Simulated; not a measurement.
C3H10Si

Input file:

```
crystal:
  periodic: [false, false, false]
  atoms:
    - {symbol: Si, position_ang: [0.594851, -1.040200, 1.171852]}
    - {symbol: C, position_ang: [-0.441666, -0.082473, -0.075704]}
    - {symbol: C, position_ang: [0.093945, -0.269550, -1.492500]}
    - {symbol: C, position_ang: [-0.525975, 1.394667, 0.298292]}
    - {symbol: H, position_ang: [0.463680, 1.862149, 0.283138]}
    - {symbol: H, position_ang: [0.043840, -0.886725, 2.547014]}
    - {symbol: H, position_ang: [1.994153, -0.527048, 1.167162]}
    - {symbol: H, position_ang: [0.626049, -2.489920, 0.831854]}
    - {symbol: H, position_ang: [-1.451039, -0.511676, -0.026041]}
    - {symbol: H, position_ang: [-0.528496, 0.262725, -2.219023]}
    - {symbol: H, position_ang: [1.110424, 0.125582, -1.584460]}
    - {symbol: H, position_ang: [0.120726, -1.321875, -1.786089]}
    - {symbol: H, position_ang: [-1.154629, 1.941954, -0.411800]}
    - {symbol: H, position_ang: [-0.946063, 1.542387, 1.296406]}
basis:
  gaussian: {orbitals: def2-TZVPP}
hamiltonian: {xc: pbe0, dispersion: d4}
output: {orbitals: {seedname: orbitals}}
```

Launched as:

```sh
dft run in.yaml --threads 4 --pin off --events-out ev --progress --plain --max-ram 9574MiB
```

The reactant side of a reaction path; geometry: PBE0-D4/def2-TZVP.

The calculation used RKS PBE0-D4/def2-TZVPP.

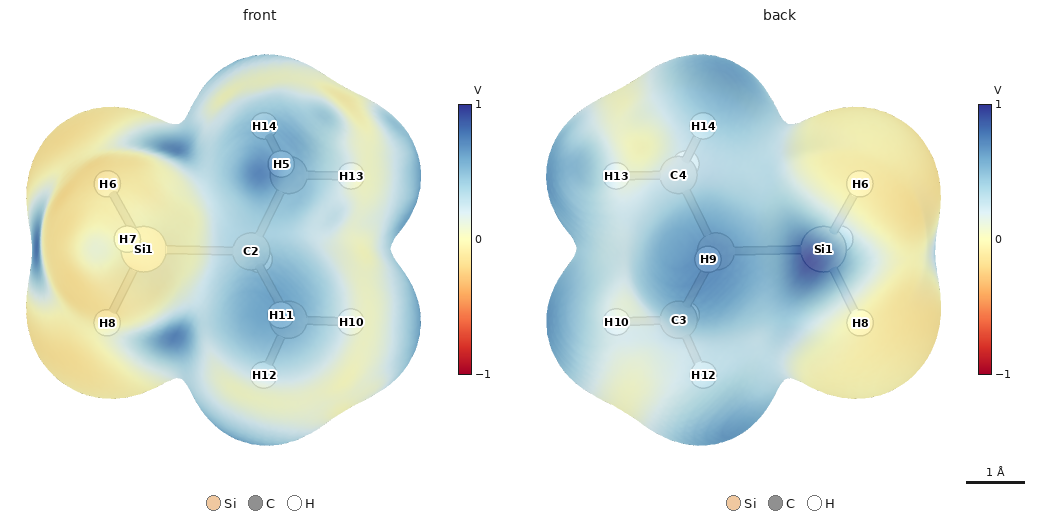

Figure 1. The molecular electrostatic potential painted on the density surface at 0.002 e/bohr³, seen from the front and from behind; red is negative and blue positive.

Where is the surface potential most negative and most positive?

The most negative region (about −0.2 V) lies over H6, H7 and H8, the most positive (about +0.8 V) over Si1.

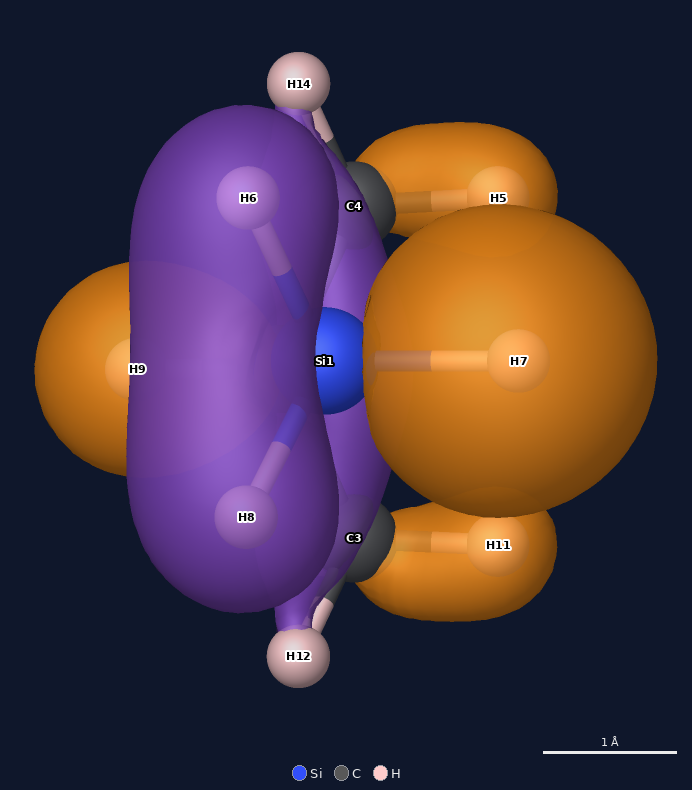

Figure 2. The HOMO−1 at ±0.1 Å⁻³ᐟ² (orange and purple are the two phases), seen at an oblique angle.

Where does this orbital lie, and at what energy?

By Hirshfeld shares it lies mainly on Si1 (about 30 %), H7 (about 25 %), C2 (about 10 %), H6 (about 5 %), H8 (about 5 %) and H9 (about 5 %). Its energy is −9.26 eV.

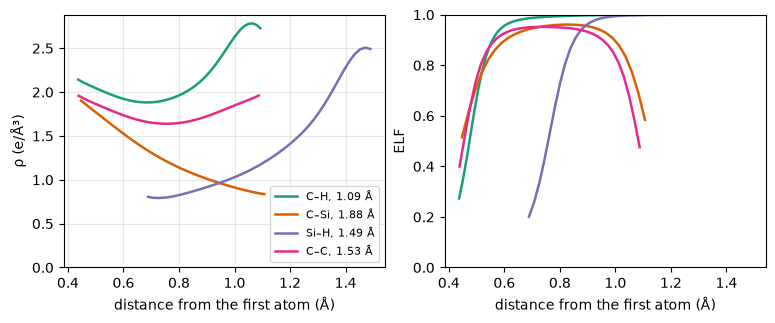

Figure 3. Total electron density and electron localisation function along straight lines between neighbouring atoms. The curves leave out the atomic cores.

Compare the contacts.

C–H (1.09 Å): the density is about 2 e/Å³ at the midpoint; the ELF climbs to about 1 towards the hydrogen, as it does in any bond to H; an ordinary covalent bond to hydrogen.
C–Si (1.88 Å): ρ is about 0.97 e/Å³ halfway; the ELF peaks at about 0.95 between the atoms (localised, covalent bonding).
Si–H (1.49 Å): the density is about 0.8 e/Å³ at the midpoint; the ELF climbs to about 1 towards the hydrogen.
C–C (1.53 Å): ρ at the midpoint is about 1.6 e/Å³; the ELF peaks at about 0.95 between the atoms; localised, covalent bonding.

A run of the PBE0-D4/def2-TZVPP calculation behind this (14 atoms in its input) took 3.3 s on 4 threads of Arm Neoverse V2. The host was shared, so the time is rough. The program was a development build.
